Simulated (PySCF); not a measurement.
# C2H5···C2H5: magnetic exchange

Aim: compute the magnetic exchange of C2H5···C2H5.

Programs: PySCF 2.14.0, with routines of our own; each step states its level. All values are computed. Atoms count from 0.

## 1. The starting structure

14 atoms, charge 0, high-spin multiplicity 3; geometry from: GFN2-xTB fragments, placed rigidly.

The system (radical pair): C2H5···C2H5. The radical centres are 1.78 Å apart, face to face; the spin sites are atoms 0, 1, 2, 3, 4, 5, 6 (1 unpaired) and atoms 7, 8, 9, 10, 11, 12, 13 (1 unpaired).

At this distance the two fragments lie within reach of a covalent bond, so this is one molecule with a stretched bond rather than a weakly coupled pair, and the singlet pairs its electrons.

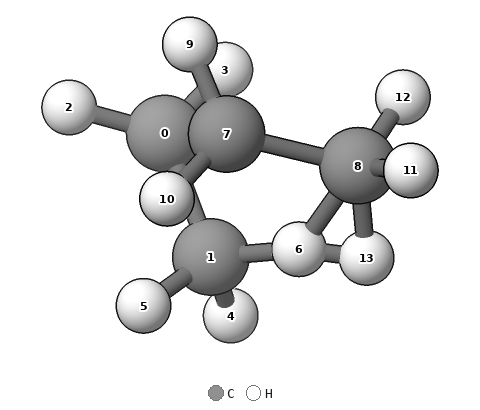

The starting geometry (carbon grey, hydrogen white).

## 2. Magnetic exchange: CASSCF and SC-NEVPT2/def2-SVP (2,2)

Job settings and geometry (Å):

```
{"job": {"kind": "cas", "basis": "def2-SVP", "active": "magnetic", "zfs": true}, "charge": 0, "high_spin_multiplicity": 3, "spin_sites": [[[0, 1, 2, 3, 4, 5, 6], 1], [[7, 8, 9, 10, 11, 12, 13], 1]]}
C     -0.991100    -0.370200    -0.820800
C      0.479400    -0.382400    -0.835700
H     -1.555300    -1.280200    -0.849000
H     -1.520200     0.562500    -0.846900
H      0.870500    -0.023400    -1.796900
H      0.871900    -1.382200    -0.666500
H      0.886200     0.292900    -0.077300
C     -0.291100    -0.370200     0.820800
C      0.433600     0.909500     0.835700
H     -1.361400    -0.403700     0.849000
H      0.252000    -1.294700     0.846900
H      0.940000     1.068700     1.796900
H     -0.236000     1.749300     0.666500
H      1.221700     0.924100     0.077300
```

Method: CASSCF and SC-NEVPT2/def2-SVP spin states, gas phase.

On the command line:

```
> OMP_NUM_THREADS=1 python exch_run.py task.json out
```

The driver reads the jobs from task.json and runs them one after another.

Log:

```text
start orbitals: natural orbitals of the high-spin HF determinant (converged)
active space: 2 electrons in 2 orbitals, 16 closed; orbitals optimised for multiplicities 3 1
macro   0  E = -156.6249157623  dE =  0.000e+00  |g| = 1.506e-01
macro   1  E = -156.6286536063  dE = -3.738e-03  |g| = 4.912e-02
macro   2  E = -156.6293070331  dE = -6.534e-04  |g| = 2.584e-02
macro   3  E = -156.6294083808  dE = -1.013e-04  |g| = 1.029e-02
macro   4  E = -156.6294498632  dE = -4.148e-05  |g| = 4.773e-03
macro   5  E = -156.6294557931  dE = -5.930e-06  |g| = 2.069e-03
macro   6  E = -156.6294569887  dE = -1.196e-06  |g| = 8.489e-04
macro   7  E = -156.6294572478  dE = -2.591e-07  |g| = 4.015e-04
macro   8  E = -156.6294573233  dE = -7.554e-08  |g| = 2.068e-04
CASSCF converged, mean energy = -156.6294573233
2S+1 = 3  root 0  E(CAS) = -156.55823775  E(NEVPT2) = -157.17987337  occupations 1.000 1.000
2S+1 = 1  root 0  E(CAS) = -156.70067690  E(NEVPT2) = -157.33292387  occupations 1.921 0.079
2S+1 = 1  root 1  E(CAS) = -156.36388550  E(NEVPT2) = -157.14577197  occupations 1.115 0.885
2S+1 = 1  root 2  E(CAS) = -156.19926607  E(NEVPT2) = -156.94276823  occupations 1.924 0.076
D(spin-spin) = -0.3129 cm-1, E/D = 0.204
D(spin-orbit) = 0.0000 cm-1, D(total) = -0.3129 cm-1, E/D = 0.204
```

It took 5.1 s on 1 thread of Intel Xeon Platinum 8175M at 2.50GHz, shared host; peak memory 0.26 GiB.

In short:

| quantity | value |
| --- | --- |
| low less high spin (NEVPT2) | -96.0 kcal/mol |
| diradical index y0 | 0.08 |
| zero-field D | -0.313 cm⁻¹ |

Mulliken spin populations of the high-spin state:

C0 0.92; C1 0.05; H2 0.01; H3 0.01; H4 0.07; H5 0.00; H6 0.02; C7 0.78; C8 0.04; H9 0.04; H10 0.03; H11 0.00; H12 0.01; H13 0.02

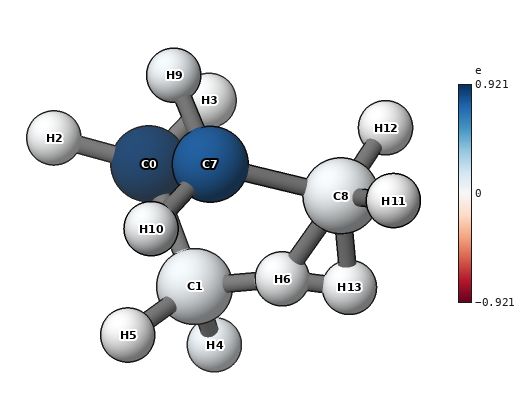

Mulliken spin populations of the high-spin state, as colours on the atoms.

The fields below are evaluated on a grid from the run's orbitals.

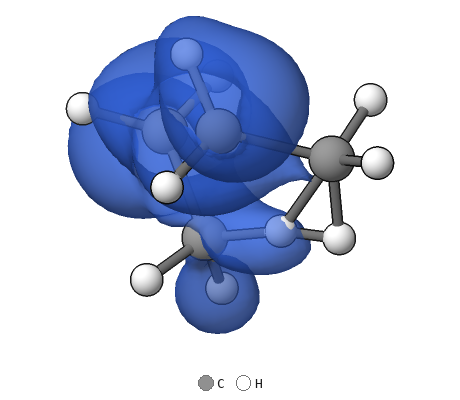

Spin density at ±0.03 e/Å³ (alpha excess blue, beta excess red).

## 3. Magnetic exchange: HF/def2-SVP

Settings changed since step 2:

```diff
@@ -1,2 +1,2 @@
-{"job": {"kind": "cas", "basis": "def2-SVP", "active": "magnetic", "zfs": true}, "charge": 0, "high_spin_multiplicity": 3, "spin_sites": [[[0, 1, 2, 3, 4, 5, 6], 1], [[7, 8, 9, 10, 11, 12, 13], 1]]}
+{"job": {"kind": "bs", "xc": "HF", "basis": "def2-SVP", "rks": true}, "charge": 0, "high_spin_multiplicity": 3, "spin_sites": [[[0, 1, 2, 3, 4, 5, 6], 1], [[7, 8, 9, 10, 11, 12, 13], 1]]}
 C     -0.991100    -0.370200    -0.820800
```

Level: HF/def2-SVP high-spin, broken-symmetry and restricted single points, gas phase.

Log:

```text
high-spin state, multiplicity 3
final grid: 98552 points
cycle   1  E = -156.4754787857  dE =  2.190e+00  |g| = 2.966e-01  |ddm| = 6.499e+00
cycle   2  E = -156.5410988626  dE = -6.562e-02  |g| = 1.257e-01  |ddm| = 1.291e+00
cycle   3  E = -156.5542344846  dE = -1.314e-02  |g| = 5.659e-02  |ddm| = 6.216e-01
cycle   4  E = -156.5612256847  dE = -6.991e-03  |g| = 3.429e-02  |ddm| = 7.552e-01
cycle   5  E = -156.5665299240  dE = -5.304e-03  |g| = 2.570e-02  |ddm| = 7.601e-01
cycle   6  E = -156.5704412177  dE = -3.911e-03  |g| = 1.595e-02  |ddm| = 7.619e-01
cycle   7  E = -156.5719589718  dE = -1.518e-03  |g| = 7.194e-03  |ddm| = 4.853e-01
cycle   8  E = -156.5721515233  dE = -1.926e-04  |g| = 3.334e-03  |ddm| = 1.092e-01
cycle   9  E = -156.5721997095  dE = -4.819e-05  |g| = 1.506e-03  |ddm| = 9.549e-02
cycle  10  E = -156.5722043697  dE = -4.660e-06  |g| = 7.726e-04  |ddm| = 3.120e-02
cycle  11  E = -156.5722062794  dE = -1.910e-06  |g| = 3.467e-04  |ddm| = 1.689e-02
cycle  12  E = -156.5722066859  dE = -4.065e-07  |g| = 1.552e-04  |ddm| = 9.223e-03
cycle  13  E = -156.5722067677  dE = -8.185e-08  |g| = 8.265e-05  |ddm| = 3.633e-03
cycle  14  E = -156.5722067920  dE = -2.432e-08  |g| = 3.895e-05  |ddm| = 1.901e-03
cycle  15  E = -156.5722067981  dE = -6.066e-09  |g| = 2.072e-05  |ddm| = 9.702e-04
converged SCF energy = -156.5722067981

broken-symmetry state, M_S = 0, start: spins of the second site flipped
final grid: 98552 points
cycle   1  E = -156.6387382240  dE = -8.398e-02  |g| = 9.821e-02  |ddm| = 1.329e+00
cycle   2  E = -156.6622827440  dE = -2.354e-02  |g| = 5.901e-02  |ddm| = 6.493e-01
cycle   3  E = -156.6749284168  dE = -1.265e-02  |g| = 3.558e-02  |ddm| = 5.353e-01
cycle   4  E = -156.6795822355  dE = -4.654e-03  |g| = 2.390e-02  |ddm| = 3.039e-01
cycle   5  E = -156.6823387915  dE = -2.757e-03  |g| = 1.512e-02  |ddm| = 2.335e-01
cycle   6  E = -156.6838995498  dE = -1.561e-03  |g| = 9.994e-03  |ddm| = 1.968e-01
cycle   7  E = -156.6847053820  dE = -8.058e-04  |g| = 6.205e-03  |ddm| = 1.617e-01
cycle   8  E = -156.6851738864  dE = -4.685e-04  |g| = 3.408e-03  |ddm| = 1.663e-01
cycle   9  E = -156.6853503463  dE = -1.765e-04  |g| = 2.005e-03  |ddm| = 1.214e-01
cycle  10  E = -156.6854147840  dE = -6.444e-05  |g| = 1.085e-03  |ddm| = 8.663e-02
cycle  11  E = -156.6854301304  dE = -1.535e-05  |g| = 4.393e-04  |ddm| = 4.613e-02
cycle  12  E = -156.6854325251  dE = -2.395e-06  |g| = 1.714e-04  |ddm| = 1.823e-02
cycle  13  E = -156.6854327957  dE = -2.706e-07  |g| = 8.635e-05  |ddm| = 4.673e-03
cycle  14  E = -156.6854329055  dE = -1.098e-07  |g| = 4.257e-05  |ddm| = 3.920e-03
cycle  15  E = -156.6854329249  dE = -1.942e-08  |g| = 2.154e-05  |ddm| = 1.678e-03
cycle  16  E = -156.6854329278  dE = -2.852e-09  |g| = 1.158e-05  |ddm| = 5.241e-04
converged SCF energy = -156.6854329278

<S^2> high spin = 2.0305, broken symmetry = 0.0000
E(HS) - E(BS) = 24850.26 cm-1
J_noodleman = -24850.26 cm-1
J_unprojected = -12425.13 cm-1
J_yamaguchi = -12238.45 cm-1

restricted closed-shell singlet
final grid: 98552 points
cycle   1  E = -156.6830471899  dE = -1.543e-02  |g| = 6.467e-02  |ddm| = 8.407e-01
cycle   2  E = -156.6849549962  dE = -1.908e-03  |g| = 2.758e-02  |ddm| = 2.733e-01
cycle   3  E = -156.6853060809  dE = -3.511e-04  |g| = 1.257e-02  |ddm| = 1.194e-01
cycle   4  E = -156.6854194690  dE = -1.134e-04  |g| = 2.910e-03  |ddm| = 8.252e-02
cycle   5  E = -156.6854297522  dE = -1.028e-05  |g| = 1.755e-03  |ddm| = 2.235e-02
cycle   6  E = -156.6854326455  dE = -2.893e-06  |g| = 4.492e-04  |ddm| = 1.430e-02
cycle   7  E = -156.6854328751  dE = -2.296e-07  |g| = 2.609e-04  |ddm| = 3.634e-03
cycle   8  E = -156.6854329253  dE = -5.026e-08  |g| = 5.551e-05  |ddm| = 1.854e-03
cycle   9  E = -156.6854329284  dE = -3.111e-09  |g| = 1.790e-05  |ddm| = 4.042e-04
converged SCF energy = -156.6854329284
```

Run time: 3 s. Hardware: 1 thread of Intel Xeon Platinum 8175M at 2.50GHz, shared host; peak memory 0.27 GiB.

The broken-symmetry state collapsed to a closed shell, so its J has no meaning.

Key values:

| quantity | value |
| --- | --- |
| closed shell less high spin | -71.1 kcal/mol |

## 4. Magnetic exchange: r2SCAN/def2-SVP

Settings changed since step 3:

```diff
@@ -1,2 +1,2 @@
-{"job": {"kind": "bs", "xc": "HF", "basis": "def2-SVP", "rks": true}, "charge": 0, "high_spin_multiplicity": 3, "spin_sites": [[[0, 1, 2, 3, 4, 5, 6], 1], [[7, 8, 9, 10, 11, 12, 13], 1]]}
+{"job": {"kind": "bs", "xc": "r2SCAN", "grid": 2, "basis": "def2-SVP", "rks": true}, "charge": 0, "high_spin_multiplicity": 3, "spin_sites": [[[0, 1, 2, 3, 4, 5, 6], 1], [[7, 8, 9, 10, 11, 12, 13], 1]]}
 C     -0.991100    -0.370200    -0.820800
```

Level: r2SCAN/def2-SVP high-spin, broken-symmetry and restricted single points, gas phase.

Log:

```text
high-spin state, multiplicity 3
final grid: 98552 points
cycle   1  E = -157.6650030758  dE = -2.279e-02  |g| = 6.957e-02  |ddm| = 8.941e-01
cycle   2  E = -157.6619179029  dE =  3.085e-03  |g| = 1.097e-01  |ddm| = 9.460e-01
cycle   3  E = -157.6681882776  dE = -6.270e-03  |g| = 1.462e-02  |ddm| = 4.669e-01
cycle   4  E = -157.6683070583  dE = -1.188e-04  |g| = 1.025e-02  |ddm| = 1.639e-01
cycle   5  E = -157.6684140926  dE = -1.070e-04  |g| = 3.368e-03  |ddm| = 9.203e-02
cycle   6  E = -157.6684221900  dE = -8.097e-06  |g| = 1.340e-03  |ddm| = 3.870e-02
cycle   7  E = -157.6684235582  dE = -1.368e-06  |g| = 3.161e-04  |ddm| = 1.212e-02
cycle   8  E = -157.6684236454  dE = -8.722e-08  |g| = 1.065e-04  |ddm| = 4.620e-03
cycle   9  E = -157.6684236523  dE = -6.870e-09  |g| = 6.784e-05  |ddm| = 1.139e-03
converged SCF energy = -157.6684236523

broken-symmetry state, M_S = 0, start: spins of the second site flipped
final grid: 98552 points
cycle   1  E = -157.7754837437  dE = -1.171e-01  |g| = 1.145e-01  |ddm| = 3.136e+00
cycle   2  E = -157.7722417756  dE =  3.242e-03  |g| = 1.628e-01  |ddm| = 6.350e-01
cycle   3  E = -157.7864866059  dE = -1.424e-02  |g| = 4.477e-02  |ddm| = 3.633e-01
cycle   4  E = -157.7879387456  dE = -1.452e-03  |g| = 2.439e-02  |ddm| = 1.124e-01
cycle   5  E = -157.7889700349  dE = -1.031e-03  |g| = 1.170e-02  |ddm| = 1.265e-01
cycle   6  E = -157.7894244934  dE = -4.545e-04  |g| = 6.648e-03  |ddm| = 1.207e-01
cycle   7  E = -157.7894880466  dE = -6.355e-05  |g| = 2.987e-03  |ddm| = 3.997e-02
cycle   8  E = -157.7895001804  dE = -1.213e-05  |g| = 9.024e-04  |ddm| = 1.973e-02
cycle   9  E = -157.7895008198  dE = -6.394e-07  |g| = 3.229e-04  |ddm| = 3.610e-03
cycle  10  E = -157.7895008865  dE = -6.672e-08  |g| = 1.281e-04  |ddm| = 8.088e-04
cycle  11  E = -157.7895008922  dE = -5.702e-09  |g| = 9.028e-05  |ddm| = 2.888e-04
converged SCF energy = -157.7895008922

<S^2> high spin = 2.0097, broken symmetry = 0.0000
E(HS) - E(BS) = 26573.38 cm-1
J_noodleman = -26573.38 cm-1
J_unprojected = -13286.69 cm-1
J_yamaguchi = -13222.73 cm-1

restricted closed-shell singlet
final grid: 98552 points
cycle   1  E = -157.7719757032  dE =  8.405e-03  |g| = 2.527e-01  |ddm| = 9.965e-01
cycle   2  E = -157.7230238641  dE =  4.895e-02  |g| = 4.922e-01  |ddm| = 1.329e+00
cycle   3  E = -157.7881541096  dE = -6.513e-02  |g| = 7.018e-02  |ddm| = 8.273e-01
cycle   4  E = -157.7894716009  dE = -1.317e-03  |g| = 1.009e-02  |ddm| = 1.351e-01
cycle   5  E = -157.7894954000  dE = -2.380e-05  |g| = 4.552e-03  |ddm| = 2.853e-02
cycle   6  E = -157.7895006226  dE = -5.223e-06  |g| = 1.017e-03  |ddm| = 1.121e-02
cycle   7  E = -157.7895008910  dE = -2.684e-07  |g| = 1.516e-04  |ddm| = 2.440e-03
cycle   8  E = -157.7895008971  dE = -6.069e-09  |g| = 4.169e-05  |ddm| = 4.551e-04
converged SCF energy = -157.7895008971
```

Wall time 64 s (1 thread of Intel Xeon Platinum 8175M at 2.50GHz, shared host); peak memory 0.44 GiB.

The broken-symmetry state collapsed to a closed shell, so its J has no meaning.

From this job:

| quantity | value |
| --- | --- |
| closed shell less high spin | -76.0 kcal/mol |

## 5. Magnetic exchange: CASSCF and SC-NEVPT2/def2-SVP (2,2) in tetrahydrofuran

Settings changed since step 4:

```diff
@@ -1,2 +1,2 @@
-{"job": {"kind": "bs", "xc": "r2SCAN", "grid": 2, "basis": "def2-SVP", "rks": true}, "charge": 0, "high_spin_multiplicity": 3, "spin_sites": [[[0, 1, 2, 3, 4, 5, 6], 1], [[7, 8, 9, 10, 11, 12, 13], 1]]}
+{"job": {"kind": "cas", "basis": "def2-SVP", "active": "natural", "max": 6, "thr": 0.008, "zfs": false, "xc": "LDA", "solvent": "tetrahydrofuran", "orbitals": "low"}, "charge": 0, "high_spin_multiplicity": 3, "spin_sites": [[[0, 1, 2, 3, 4, 5, 6], 1], [[7, 8, 9, 10, 11, 12, 13], 1]]}
 C     -0.991100    -0.370200    -0.820800
```

Level: CASSCF and SC-NEVPT2/def2-SVP spin states, IEF-PCM tetrahydrofuran.

Log:

```text
start orbitals: natural orbitals of the high-spin LDA determinant (converged)
active space: 2 electrons in 2 orbitals, 16 closed; orbitals optimised for multiplicities 1
macro   0  E = -156.6409993432  dE =  0.000e+00  |g| = 1.171e+00
macro   1  E = -156.6953728298  dE = -5.437e-02  |g| = 2.639e-01
macro   2  E = -156.7103540087  dE = -1.498e-02  |g| = 2.970e-01
macro   3  E = -156.7136849099  dE = -3.331e-03  |g| = 1.215e-01
macro   4  E = -156.7141601084  dE = -4.752e-04  |g| = 9.058e-02
macro   5  E = -156.7146475454  dE = -4.874e-04  |g| = 4.165e-02
macro   6  E = -156.7147176147  dE = -7.007e-05  |g| = 2.986e-02
macro   7  E = -156.7148061110  dE = -8.850e-05  |g| = 1.070e-02
macro   8  E = -156.7148118539  dE = -5.743e-06  |g| = 9.103e-03
macro   9  E = -156.7148223659  dE = -1.051e-05  |g| = 2.910e-03
macro  10  E = -156.7148228231  dE = -4.573e-07  |g| = 2.846e-03
macro  11  E = -156.7148240730  dE = -1.250e-06  |g| = 8.021e-04
macro  12  E = -156.7148240889  dE = -1.587e-08  |g| = 7.424e-04
macro  13  E = -156.7148241911  dE = -1.022e-07  |g| = 2.527e-04
macro  14  E = -156.7148241978  dE = -6.694e-09  |g| = 2.053e-04
CASSCF converged, mean energy = -156.7148241978
2S+1 = 3  root 0  E(CAS) = -156.48023408  E(NEVPT2) = -157.12974947  occupations 1.000 1.000
2S+1 = 1  root 0  E(CAS) = -156.71482420  E(NEVPT2) = -157.33098821  occupations 1.930 0.070
```

Run time: 7.7 s. Hardware: 1 thread of Intel Xeon Platinum 8175M at 2.50GHz, shared host; peak memory 0.35 GiB.

The solvent's field is frozen at that of the high-spin determinant; only differences between these total energies have meaning.

J and the spin gap of this run are not to be taken as properties: the orbitals were optimised for multiplicity 1 alone, so the other state lies too high.

## 6. Magnetic exchange: CASSCF and SC-NEVPT2/ANO-RCC-MB, X2C (2,2)

Settings changed since step 5:

```diff
@@ -1,2 +1,2 @@
-{"job": {"kind": "cas", "basis": "def2-SVP", "active": "natural", "max": 6, "thr": 0.008, "zfs": false, "xc": "LDA", "solvent": "tetrahydrofuran", "orbitals": "low"}, "charge": 0, "high_spin_multiplicity": 3, "spin_sites": [[[0, 1, 2, 3, 4, 5, 6], 1], [[7, 8, 9, 10, 11, 12, 13], 1]]}
+{"job": {"kind": "cas", "basis": "ANO-RCC-MB", "active": "magnetic", "zfs": true, "x2c": true, "conv": 5e-05}, "charge": 0, "high_spin_multiplicity": 3, "spin_sites": [[[0, 1, 2, 3, 4, 5, 6], 1], [[7, 8, 9, 10, 11, 12, 13], 1]]}
 C     -0.991100    -0.370200    -0.820800
```

With the program's defaults for keys left out, this is: CASSCF and SC-NEVPT2/ANO-RCC-MB spin states, scalar X2C, gas phase.

Log:

```text
start orbitals: natural orbitals of the high-spin HF determinant (converged)
active space: 2 electrons in 2 orbitals, 16 closed; orbitals optimised for multiplicities 3 1
macro   0  E = -156.5167185966  dE =  0.000e+00  |g| = 1.216e-01
macro   1  E = -156.5195558212  dE = -2.837e-03  |g| = 3.348e-02
macro   2  E = -156.5200953616  dE = -5.395e-04  |g| = 9.814e-03
macro   3  E = -156.5201315239  dE = -3.616e-05  |g| = 4.393e-03
macro   4  E = -156.5201409698  dE = -9.446e-06  |g| = 1.127e-03
macro   5  E = -156.5201412944  dE = -3.246e-07  |g| = 4.244e-04
macro   6  E = -156.5201413448  dE = -5.040e-08  |g| = 9.157e-05
macro   7  E = -156.5201413478  dE = -2.972e-09  |g| = 4.239e-05
CASSCF converged, mean energy = -156.5201413478
2S+1 = 3  root 0  E(CAS) = -156.44317081  E(NEVPT2) = -156.64274723  occupations 1.000 1.000
2S+1 = 1  root 0  E(CAS) = -156.59711188  E(NEVPT2) = -156.80879056  occupations 1.890 0.110
2S+1 = 1  root 1  E(CAS) = -156.16492358  E(NEVPT2) = -156.49700932  occupations 1.118 0.882
2S+1 = 1  root 2  E(CAS) = -155.98485477  E(NEVPT2) = -156.30536594  occupations 1.893 0.107
D(spin-spin) = -0.4418 cm-1, E/D = 0.166
D(spin-orbit) = 0.0000 cm-1, D(total) = -0.4418 cm-1, E/D = 0.166
```

Run time: 4.2 s. Hardware: 1 thread of Intel Xeon Platinum 8175M at 2.50GHz, shared host; peak memory 0.35 GiB.

Key values:

| quantity | value |
| --- | --- |
| low less high spin (NEVPT2) | -104.2 kcal/mol |
| diradical index y0 | 0.11 |
| zero-field D | -0.442 cm⁻¹ |

## 7. Spin gaps side by side

J for H = −2J S1·S2; the gap is low spin less high spin (projected; unprojected where the broken-symmetry state collapsed; or NEVPT2):

| step | level | geometry | J (cm⁻¹) | gap (kcal/mol) | time |
| --- | --- | --- | --- | --- | --- |
| 2 | CASSCF and SC-NEVPT2/def2-SVP (2,2) | one | – | -96.0 | 5.1 s |
| 3 | HF/def2-SVP | one | – | -71.1 | 3 s |
| 4 | r2SCAN/def2-SVP | one | – | -76.0 | 64 s |
| 6 | CASSCF and SC-NEVPT2/ANO-RCC-MB, X2C (2,2) | one | – | -104.2 | 4.2 s |

CASSCF times leave out a start SCF that an earlier step had already made.

## 8. Outcome

```
                                                                 quantity           value
low less high spin (NEVPT2) (step 2, CASSCF and SC-NEVPT2/def2-SVP (2,2))  -96.0 kcal/mol
         diradical index y0 (step 2, CASSCF and SC-NEVPT2/def2-SVP (2,2))            0.08
               zero-field D (step 2, CASSCF and SC-NEVPT2/def2-SVP (2,2))     -0.313 cm⁻¹
```

**Reading.** Step 5 is set aside for J and the spin gap: the orbitals were optimised for multiplicity 1 alone, so the other state lies too high. With the fragments in reach of a bond, these spin gaps measure that bond, and J is a formal number. In steps 2, 6 y0 is under 0.15: in the low-spin state the magnetic electrons pair up in one orbital, so J is a formal number and only the gap is given.
